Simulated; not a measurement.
# Stack of 1T-PtSSe under 2H-MoTe2, shifted by two thirds of the diagonal in a perpendicular field

What dipole does a perpendicular field induce in the stack of 1T-PtSSe under 2H-MoTe2, shifted by two thirds of the diagonal, and does the gap follow? A positive field points along +c.

Program: an electronic-structure code. Level of theory: plane-wave DFT, PBE-D3(BJ), built-in PAW. Results are calculated unless marked as measured.

## Step 1: Set-up

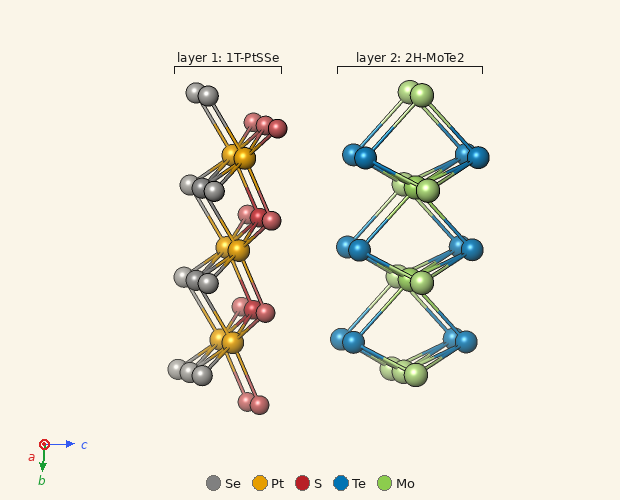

The cell as given, from the side, with the c axis across the page (selenium grey, platinum orange, sulfur red, tellurium blue, molybdenum green). 1×2×1 cells are drawn. Some periodic images of atoms are drawn too.

The cell holds 6 atoms: 1 Se, 1 Pt, 1 S, 2 Te and 1 Mo. Its edges and angles: a = 3.605 Å, b = 3.605 Å, c = 49.047 Å, α = 90.0°, β = 90.0°, γ = 120.0°. Regions: layer 1: 1T-PtSSe, 3 atoms (1 Se, 1 Pt and 1 S); layer 2: 2H-MoTe2, 3 atoms (2 Te and 1 Mo). Vacuum lies along c.

## Step 2: Relaxing the slab

The starting cell is a guess, so the in-plane lattice and the atoms are relaxed first, with the slab cut off from its images along the normal.

File input.yaml:

```yaml
crystal:
  lattice:
    - [3.605, 0.0, 0.0]
    - [-1.8025, 3.1220215806, 0.0]
    - [0.0, 0.0, 49.0465102773]
  atoms:
    - { symbol: Se, position: [0.6666666667, 0.3333333333, 0.4077762085] }
    - { symbol: Pt, position: [0.0, 0.0, 0.4328132692] }
    - { symbol: S, position: [0.3333333333, 0.6666666667, 0.4510495756] }
    - { symbol: Te, position: [0.0, 0.0, 0.5152743285] }
    - { symbol: Mo, position: [0.6666666667, 0.3333333333, 0.55374906] }
    - { symbol: Te, position: [0.0, 0.0, 0.5922237915] }
  periodic: [true, true, false]
kpoints:
  mp_grid: { grid: [12, 12, 1] }
hamiltonian:
  xc: pbe
  dispersion: d3bj
scf:
  occupations: { method: fermi_dirac, width: 0.05 }
  convergence: { dr2_threshold: 1.0e-09 }
relax:
  f_tol: 0.004
  max_steps: 90
  cell: {}
output:
  write_potential: true
  write_density: true
  volumetric_format: npy
```

Started as:

```sh
$ dft run input.yaml --threads 4 --pin off --max-ram 8192MiB --backend cpu --events-out ev --progress --plain --runs-dir out
```

Numbers of over 12 decimals in the logs are rounded to 6 here.

What it wrote:

```text
Warning: relax.cell: scf.convergence.dr2_threshold = 1e-9 eV is looser than the 1.65394254821e-10 eV advised for a relaxation that steers and ends on the stress (1e-10 eV for each atom of the cell: 6, times the square of relax.cell.stress_2d_tol = 0.05 N/m over 19.0 Å (the atoms' height at the walk's start and 5 Å past either face), 2.625e-2 GPa, over a crystal's default 0.05). What an SCF threshold leaves in a stress goes as its square root, and in the free energy as the threshold itself, and one threshold admits the most on a small cell: [figures from the program's tests cut] Set scf.convergence.dr2_threshold to 1.65394254821e-10 eV or tighter. [rest of the remark cut]
Engine: dft, aarch64-unknown-linux-gnu
Pseudopotentials: kind: paw
Pseudopotential: Se, paw, valence charge 16, recommended cutoff 420 eV (normal), Se.paw
Pseudopotential: Pt, paw, valence charge 18, recommended cutoff 420 eV (normal), Pt.paw
Pseudopotential: S, paw, valence charge 6, recommended cutoff 420 eV (normal), S.paw
Pseudopotential: Te, paw, valence charge 16, recommended cutoff 420 eV (normal), Te.paw
Pseudopotential: Mo, paw, valence charge 14, recommended cutoff 420 eV (normal), Mo.paw
Functional definition: PBE
  parameter kappa = 0.804
  parameter beta = 0.066725
  exchange = pbe_x(kappa = kappa, mu = beta*pi^2/3)
  correlation = pbe_c(beta = beta)
Crystal: 6 atoms, lattice volume = 552.013 Å³
Basis set: ecut = 420 eV, 10675 PW (Γ), exchange–correlation on 50×50×720 points (8 copies of the dense FFT grid, shifted against one another)
Bands: 52, of which v1, the nominal top of the filled ones, is band 43 counted from 1 (42 counted from 0)
Symmetry: 6 space group operations
Space group: P3m1 (ITA 156), of the structure as read, at distance tolerance 8.2e-5 Å
k-points: 19 of 144 (time reversal used)
Non-local potential: Se, projectors of the file, l = 0: 2, l = 1: 2, l = 2: 3, l = 3: 1
Non-local potential: Pt, projectors of the file, l = 0: 3, l = 1: 2, l = 2: 2, l = 3: 1
Non-local potential: S, projectors of the file, l = 0: 2, l = 1: 2, l = 2: 2
Non-local potential: Te, projectors of the file, l = 0: 2, l = 1: 2, l = 2: 2, l = 3: 2
Non-local potential: Mo, projectors of the file, l = 0: 3, l = 1: 2, l = 2: 2, l = 3: 1
PAW form: soft (Blöchl's): semilocal exchange-correlation on the pseudo side does not see the compensation charge
PAW one-centre angular grid: Se, 590 points (default); XC on 64 Gauss nodes
PAW one-centre angular grid: Pt, 590 points (default); XC on 64 Gauss nodes
PAW one-centre angular grid: S, 110 points (default); XC on 64 Gauss nodes
PAW one-centre angular grid: Te, 590 points (default); XC on 64 Gauss nodes
PAW one-centre angular grid: Mo, 590 points (default); XC on 64 Gauss nodes
Initial density: superposition of atomic densities (neutral atoms: chi_scale 0, normalization atom), corrected by the library's trained network
Initial wavefunctions: pseudopotential atomic-orbital guess
Functional: x = pbe(κ = 0.804, μ = 0.219515), c = pbe(β = 0.066725)
SCF iter   1: F=—  HF=-37813.368362 eV  |F-HF|=—  |Δ(HF+E_count)|=         —  Δρ=2.51e-3  dr2=4.38e-1  ethr=1.77e-3  ⟨swp⟩=19.5  Hψ=6751  notcnv=0
preconditioner: auto → Resta (q_TF=auto, 2.001 Å⁻¹)  ε∞=2.4  [insulator: Δε(μ)=0.797 eV  Ē_g=8.390 eV  σ=0.050 eV  W_gap=1.00  n_scr=30 (ndim 8)  ℏωp=10.0 eV  f_vac=0.738  D(μ)=0.00/eV (n_scr^D=0)  ε∞_Penn≈2.4  vacuum switching on, ρ_ref=5.1e-3 e/Å³]
SCF iter   2: F=—  HF=-37813.653449 eV  |F-HF|=—  |Δ(HF+E_count)|=   2.85e-1  Δρ=1.13e-2  dr2=2.76e1  ethr=5.10e-4  ⟨swp⟩=4.6  Hψ=2031  notcnv=0  defer=31  recentre
preconditioner: auto → LDOS  [metal: Δε(μ)=0.045 eV  Ē_g=8.546 eV  σ=0.050 eV  W_gap=0.22  n_scr=30 (ndim 8)  ℏωp=10.0 eV  f_vac=0.737  D(μ)=5.84/eV (n_scr^D=20)  β→1.0]
SCF iter   3: F=—  HF=-37813.366269 eV  |F-HF|=—  |Δ(HF+E_count)|=   2.87e-1  Δρ=2.11e-3  dr2=3.49e-1  ethr=5.10e-4  ⟨swp⟩=4.1  Hψ=1794  notcnv=0  defer=39
SCF iter   4: F=—  HF=-37813.352405 eV  |F-HF|=—  |Δ(HF+E_count)|=   1.39e-2  Δρ=1.48e-3  dr2=1.75e-1  ethr=4.06e-4  ⟨swp⟩=3.1  Hψ=1433  notcnv=0  defer=34
SCF iter   5: F=—  HF=-37813.342392 eV  |F-HF|=—  |Δ(HF+E_count)|=   1.00e-2  Δρ=6.55e-4  dr2=3.21e-2  ethr=2.04e-4  ⟨swp⟩=3.1  Hψ=1328  notcnv=0  defer=35
SCF iter   6: F=—  HF=-37813.341645 eV  |F-HF|=—  |Δ(HF+E_count)|=   7.47e-4  Δρ=3.81e-4  dr2=2.07e-2  ethr=3.73e-5  ⟨swp⟩=2.1  Hψ=1355  notcnv=0  defer=34
SCF iter   7: F=—  HF=-37813.340831 eV  |F-HF|=—  |Δ(HF+E_count)|=   8.14e-4  Δρ=2.47e-4  dr2=9.23e-3  ethr=2.40e-5  ⟨swp⟩=1.7  Hψ=1042  notcnv=0  defer=34
SCF iter   8: F=—  HF=-37813.340400 eV  |F-HF|=—  |Δ(HF+E_count)|=   4.31e-4  Δρ=1.79e-4  dr2=3.67e-3  ethr=1.07e-5  ⟨swp⟩=1.9  Hψ=1209  notcnv=0  defer=34
SCF iter   9: F=—  HF=-37813.340070 eV  |F-HF|=—  |Δ(HF+E_count)|=   3.30e-4  Δρ=8.17e-5  dr2=1.02e-4  ethr=4.27e-6  ⟨swp⟩=2.6  Hψ=1229  notcnv=0  defer=35
SCF iter  10: F=—  HF=-37813.340077 eV  |F-HF|=—  |Δ(HF+E_count)|=   6.73e-6  Δρ=6.79e-5  dr2=1.75e-4  ethr=1.19e-7  ⟨swp⟩=3.5  Hψ=1774  notcnv=0  defer=35
SCF iter  11: F=—  HF=-37813.340054 eV  |F-HF|=—  |Δ(HF+E_count)|=   2.26e-5  Δρ=1.72e-5  dr2=8.86e-6  ethr=1.19e-7  ⟨swp⟩=2.7  Hψ=1358  notcnv=0  defer=35
SCF iter  12: F=—  HF=-37813.340042 eV  |F-HF|=—  |Δ(HF+E_count)|=   1.26e-5  Δρ=6.96e-6  dr2=5.37e-7  ethr=1.03e-8  ⟨swp⟩=3.3  Hψ=1777  notcnv=0  defer=35
SCF iter  13: F=—  HF=-37813.340110 eV  |F-HF|=—  |Δ(HF+E_count)|=   6.81e-5  Δρ=3.25e-6  dr2=7.84e-8  ethr=6.24e-10  ⟨swp⟩=3.2  Hψ=1689  notcnv=0  defer=35
SCF iter  14: F=—  HF=-37813.340110 eV  |F-HF|=—  |Δ(HF+E_count)|=   3.63e-8  Δρ=9.81e-7  dr2=1.91e-8  ethr=9.12e-11  ⟨swp⟩=3.5  Hψ=1942  notcnv=0  defer=35
SCF iter  15: F=—  HF=-37813.340110 eV  |F-HF|=—  |Δ(HF+E_count)|=   2.55e-8  Δρ=4.08e-7  dr2=4.39e-9  ethr=2.23e-11  ⟨swp⟩=2.9  Hψ=1463  notcnv=0  defer=35
SCF iter  16: F=—  HF=-37813.340110 eV  |F-HF|=—  |Δ(HF+E_count)|=   3.71e-9  Δρ=2.70e-7  dr2=1.61e-9  ethr=5.11e-12  ⟨swp⟩=3.0  Hψ=1445  notcnv=0  defer=35
SCF iter  17: F=-37813.340110 eV  HF=-37813.340110 eV  |F-HF|=1.51e-9  |Δ(HF+E_count)|=  9.90e-10  Δρ=1.34e-7  dr2=1.14e-10  ethr=1.16e-12  ⟨swp⟩=11.4  Hψ=6424  notcnv=0
SCF 1 converged in 17 iterations: F = -37813.340110 eV  dr2 = 1.14e-10
  greatest PAW one-centre occupation: 1.000 electrons in one spin orbital (limit 2), on the Pt atom at site 1 (counted from 0), in its partial waves of l = 0
[...]
relax step   3: F+E_penalty+E_count = -37814.32140583 eV  Δ(F+E_penalty+E_count) = -5.999e-2 eV  max|allowed force component| = 3.736e-1 eV/Å  Δτ_max = 0.1928 Å  P = +0.589 N/m  Ω = 533.761 Å³  energy of the carried Pulay correction = +9.341e-4 eV  fix = [c, alpha, beta]  reactions: c +0.000 N/m  (15 SCF iters, accepted)
[...]
relax step   4: F+E_penalty+E_count = -37814.34161255 eV  Δ(F+E_penalty+E_count) = -2.021e-2 eV  max|allowed force component| = 4.409e-2 eV/Å  Δτ_max = 0.0970 Å  P = +0.081 N/m  Ω = 539.927 Å³  energy of the carried Pulay correction = +6.150e-4 eV  fix = [c, alpha, beta]  reactions: c +0.000 N/m  (12 SCF iters, accepted)
[...]
relax step   5: F+E_penalty+E_count = -37814.34184015 eV  Δ(F+E_penalty+E_count) = -2.276e-4 eV  max|allowed force component| = 2.661e-2 eV/Å  Δτ_max = 0.0203 Å  P = +0.069 N/m  Ω = 540.502 Å³  energy of the carried Pulay correction = +5.855e-4 eV  fix = [c, alpha, beta]  reactions: c +0.000 N/m  (10 SCF iters, accepted)
[...]
relax step   6: F+E_penalty+E_count = -37814.34190719 eV  Δ(F+E_penalty+E_count) = -6.704e-5 eV  max|allowed force component| = 3.169e-3 eV/Å  Δτ_max = 0.0047 Å  P = +0.043 N/m  Ω = 540.193 Å³  energy of the carried Pulay correction = +6.014e-4 eV  fix = [c, alpha, beta]  reactions: c +0.000 N/m  (9 SCF iters, accepted)
Basis set: ecut = 420 eV, 10393 PW (Γ), exchange–correlation on 48×48×720 points (8 copies of the dense FFT grid, shifted against one another)
Initial wavefunctions: pseudopotential atomic-orbital guess (no wavefunctions were taken with the density)
iter 1 solved again at ethr=4.20e-8 eV; its pass at ethr=3.10e-3 eV (dr2=3.61e-5 eV) is discarded
SCF iter   1: F=—  HF=-37814.341285 eV  |F-HF|=—  |Δ(HF+E_count)|=         —  Δρ=1.71e-5  dr2=2.45e-7  ethr=4.20e-8  ⟨swp⟩=7.3  Hψ=11364  notcnv=0
preconditioner: auto → LDOS  [insulator: Δε(μ)=0.415 eV  Ē_g=8.218 eV  σ=0.050 eV  W_gap=0.97  n_scr=30 (ndim 8)  ℏωp=10.1 eV  f_vac=0.735  D(μ)=0.07/eV (n_scr^D=2)  ε∞_Penn≈2.5  β→1.0]
SCF iter   2: F=—  HF=-37814.341340 eV  |F-HF|=—  |Δ(HF+E_count)|=   5.45e-5  Δρ=3.69e-6  dr2=1.01e-7  ethr=2.85e-10  ⟨swp⟩=3.9  Hψ=2574  notcnv=0
SCF iter   3: F=—  HF=-37814.341340 eV  |F-HF|=—  |Δ(HF+E_count)|=   1.60e-8  Δρ=2.81e-6  dr2=2.41e-7  ethr=1.17e-10  ⟨swp⟩=2.8  Hψ=2125  notcnv=0
SCF iter   4: F=—  HF=-37814.341340 eV  |F-HF|=—  |Δ(HF+E_count)|=   1.78e-8  Δρ=1.02e-6  dr2=2.71e-8  ethr=1.17e-10  ⟨swp⟩=2.9  Hψ=1520  notcnv=0
SCF iter   5: F=—  HF=-37814.341340 eV  |F-HF|=—  |Δ(HF+E_count)|=   1.51e-9  Δρ=3.74e-7  dr2=1.06e-9  ethr=3.15e-11  ⟨swp⟩=3.2  Hψ=1526  notcnv=0
iter 6 met the thresholds in force, and the SCF goes on: an eigenvalue changes by 1.38 meV, over its tolerance of 1.05 meV (output.eigenvalues, Limitations)
SCF iter   6: F=-37814.341340 eV  HF=-37814.341340 eV  |F-HF|=2.11e-10  |Δ(HF+E_count)|=  7.20e-10  Δρ=1.41e-7  dr2=1.03e-10  ethr=1.16e-12  ⟨swp⟩=17.5  Hψ=8093  notcnv=0
SCF iter   7: F=-37814.341340 eV  HF=-37814.341340 eV  |F-HF|=9.46e-11  |Δ(HF+E_count)|=  6.04e-10  Δρ=5.32e-8  dr2=4.82e-11  ethr=1.00e-12  ⟨swp⟩=8.8  Hψ=6027  notcnv=0
SCF 7 converged in 7 iterations: F = -37814.341340 eV  dr2 = 4.82e-11
relax step   7: F+E_penalty+E_count = -37814.34133980 eV  Δ(F+E_penalty+E_count) = +5.674e-4 eV  max|allowed force component| = 3.211e-3 eV/Å  Δτ_max = 0.0000 Å  P = +0.040 N/m  Ω = 540.193 Å³  fix = [c, alpha, beta]  reactions: c +0.000 N/m  stress off target by 4.05e-2 N/m on what of the cell is left free  SCF on the basis re-selected at this cell (its energy is not comparable with the rows above)  (7 SCF iters)
basis re-selected at this cell: Δ(F+E_penalty+E_count) = +5.674e-4 eV, ΔP = -0.002 N/m vs the last step (what re-selecting the basis moved, of the pressure what is left beyond the Pulay correction that the steps carried, after the strain that the cell walked since its last selection, with what the two solves' SCF thresholds leave and, on support functions, any second-order correction that the steps lacked; it is no measure of the basis error at this ecutwfc). The dense FFT grid was sized anew with the basis: this SCF ran on 24×24×360 points, the steps before it on 25×25×360, so part of this shift can come from that change (see relax.cell in the input reference). [rest of the remark cut]
WARN: The output density's exchange-correlation potential varies sharply where the density is thin. Do not read a vacuum level from v_tot or v_xc, or from such a field of the output density. On a cell that repeats whose density bears no net charge and no dipole along the vacuum's axis use v_es (v_loc + v_h of the components); under efield.dipole_correction with no amplitude use v_es + v_field, which holds any externa [...]
SCF converged after 7 iterations
an eigenvalue changed by more than its tolerance at an iteration that met the thresholds in force, so the SCF went on 1 time: the last check found none over its tolerance
Free energy (F): -37814.341340 eV
Harris-Foulkes:  -37814.341340 eV  (|F-HF|=9.46e-11)
Internal energy: -37814.340244 eV  (E = F + TS)
E sigma→0 (E₀):  -37814.340792 eV
Entropy (-TS):   -0.001095 eV (-0.183 meV/atom)
Fermi energy:    -4.483373 eV
--- Per-component energies (eV) ---
  E_band       = -2677.725245
  E_kinetic    = 1666.545083
  E_local      = -514093.353965  (includes V_loc(G=0)·N_el)
  E_nonlocal   = -844.131702
  E_hartree    = 256250.057296
  E_xc         = -895.772239
  E_vxc        = -926.623794  (∫ρ·V_xc dr)
  E_paw        = -24492.638629  (= ΣΔE_a)
  E_vpaw       = -980.274065  (= ΣTr[D̂ρ^β])
  E_aug_tail   = -0.000748  (compensation charges beyond the density's cutoff)
  E_ewald      = 244597.427385
  E_disp       = -2.472725  (pairwise vdW)
  E_smearing   = -0.001095  (= −TS)
  E_closure    = 0.000000  (closes the sum)
  Σ components = -37814.341340   (vs F -37814.341340, Δ=0.00e0)
--- Forces (eV/Å), atoms counted from 1 ---
  atom   1  Se     0.00000000     0.00000000    -0.00027290
  atom   2  Pt     0.00000000    -0.00000000    -0.00321079
  atom   3  S      0.00000000    -0.00000000     0.00298859
  atom   4  Te     0.00000000    -0.00000000     0.00028157
  atom   5  Mo     0.00000000     0.00000000     0.00072628
  atom   6  Te     0.00000000    -0.00000000    -0.00051344
  max |Σ_I F_I| component: 6.92e-7 eV/Å
--- 2D stress c σ (N/m, compression-positive) ---
        0.040495      -0.000000       0.000000
       -0.000000       0.040495      -0.000000
        0.000000      -0.000000       0.000000
  P = ½ c Tr σ = 0.0405 N/m
--- Band table (eV; the first three rows and the last of 19) ---
  k-point 0: bands = [... 39 lower, -5.6877, -5.6502, -5.6502, -4.7331, -2.6783, -2.6783, -1.7231, -1.7231, ... 5 higher]
  k-point 1: bands = [... 39 lower, -5.8202, -5.7574, -5.3790, -4.6911, -3.1554, -2.8007, -2.0847, -1.9126, ... 5 higher]
  k-point 2: bands = [... 39 lower, -5.9778, -5.8113, -5.3630, -4.9139, -3.8695, -3.0300, -2.6888, -2.4290, ... 5 higher]
  k-point 18: bands = [... 39 lower, -6.7293, -6.5406, -6.3602, -4.7435, -4.1545, -3.7559, -3.6061, -2.6502, ... 5 higher]
  the weakly bound empty levels are not read free of the cell's end (no_gap_told)
--- Relaxed structure (6 steps of the walk, 6 accepted, 1 SCFs on fresh bases) ---
  F+E_penalty+E_count = -37814.34133980 eV   max|allowed force component| = 3.211e-3 eV/Å   (the final SCF, on the basis selected at the relaxed cell)
  cell:  # Å, volume = 540.1928 Å³
    - [3.566195, 0, 0]
    - [-1.783097, 3.088415, 0]
    - [0, 0, 49.0465102773]
  atoms:
    - { symbol: Se, position: [0.666667, 0.333333, 0.403530] }
    - { symbol: Pt, position: [1.9613578624596023e-17, -8.635067969261896e-17, 0.431955] }
    - { symbol: S, position: [0.333333, 0.666667, 0.457339] }
    - { symbol: Te, position: [2.083851226842624e-17, -8.635067969261896e-17, 0.516849] }
    - { symbol: Mo, position: [0.666667, 0.333333, 0.553319] }
    - { symbol: Te, position: [1.8872392008650133e-17, -8.635067969261896e-17, 0.589893] }
```

Wall time 4.5 min (4 threads of Arm Neoverse N1, shared host); peak memory 1.2 GiB.

The steps of the relaxation:

| step | energy less that of the first step (eV) | largest force component (eV/Å) | volume (Å³) |
| --- | --- | --- | --- |
| 1 | 0.0000 | 4.2219 | 552.01 |
| 2 | -0.9213 | 1.1122 | 552.98 |
| 3 | -0.9813 | 0.3736 | 533.76 |
| 4 | -1.0015 | 0.0441 | 539.93 |
| 5 | -1.0017 | 0.0266 | 540.50 |
| 6 | -1.0018 | 0.0032 | 540.19 |
| 7* | -1.0012 | 0.0032 | 540.19 |

Relaxation steps marked * repeat the geometry before them on a plane-wave basis chosen anew for their cell, so energy and pressure can jump there.

The run keeps the 6 symmetry operations that it works with, so distortions that break them were not tested.

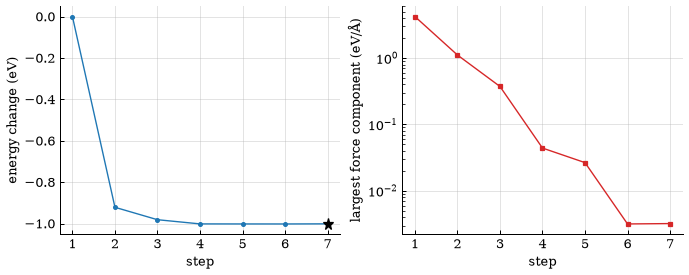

Energy and largest force along the relaxation. Stars mark steps on a basis chosen anew.

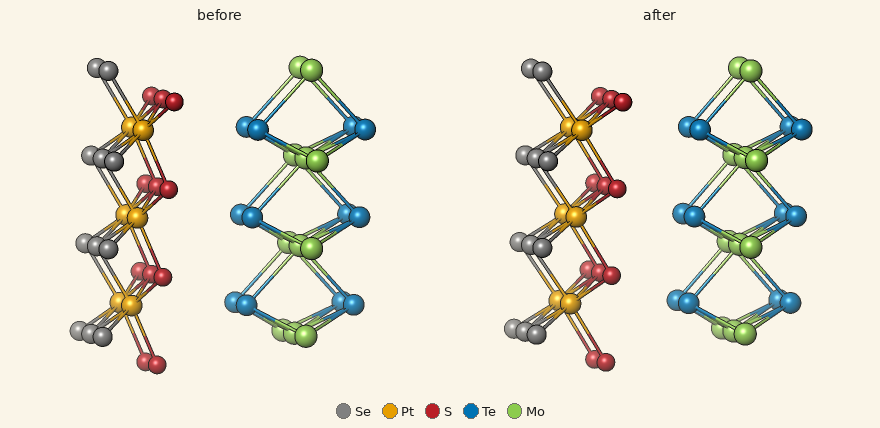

Before and after, at one scale.

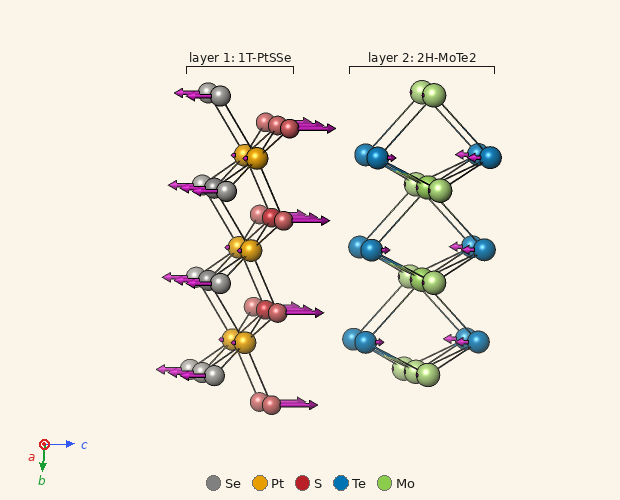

Displacements in the relaxation, exaggerated, measured against the changing cell; the longest in the cell stands for 0.31 Å. 1×2×1 cells are drawn. Some periodic images of atoms are drawn too.

| cell as run | before | after | change |
| --- | --- | --- | --- |
| a (Å) | 3.605 | 3.566 | -1.1 % |
| b (Å) | 3.605 | 3.566 | -1.1 % |

The atoms that moved most (Å, along periodic axes as changes of fractional coordinates times the final cell, across vacuum about the mean position):

| atom | dx | dy | dz | length |
| --- | --- | --- | --- | --- |
| S3 | 0.000 | 0.000 | 0.308 | 0.308 |
| Se1 | 0.000 | 0.000 | -0.208 | 0.208 |
| Te6 | 0.000 | 0.000 | -0.114 | 0.114 |
| Te4 | 0.000 | 0.000 | 0.077 | 0.077 |
| Pt2 | 0.000 | 0.000 | -0.042 | 0.042 |
| Mo5 | 0.000 | 0.000 | -0.021 | 0.021 |

Final coordinates:

```cif
data_structure
_symmetry_space_group_name_H-M 'P 1'
_symmetry_Int_Tables_number 1
_cell_length_a 3.5662
_cell_length_b 3.5662
_cell_length_c 49.0465
_cell_angle_alpha 90.000
_cell_angle_beta 90.000
_cell_angle_gamma 120.000
_cell_volume 540.19
loop_
_atom_site_label
_atom_site_type_symbol
_atom_site_fract_x
_atom_site_fract_y
_atom_site_fract_z
_atom_site_occupancy
Se1 Se 0.66667 0.33333 0.40353 1
Pt2 Pt 0.00000 0.00000 0.43196 1
S3 S 0.33333 0.66667 0.45734 1
Te4 Te 0.00000 0.00000 0.51685 1
Mo5 Mo 0.66667 0.33333 0.55332 1
Te6 Te 0.00000 0.00000 0.58989 1
```

This step gave:

- energy at zero smearing: -37814.3408 eV

The lattice constant a goes from 3.605 to 3.566 Å.

[end of part 1 of 2]

[Logs are printed without paths, hosts, clocks, repeated set-up lines and the standing remarks that a program may print on its own settings, such as how far it seeks lower states.]

[Hosts, paths, dates, database ids (printed as entryN), source tags and the programs' standing remarks are cut or masked in the printed files.]

[Maps of the electrostatic potential energy from the program leave out the sawtooth potential of an applied field or a dipole correction, so their vacuum need not be flat; planar profiles and work functions include it.]
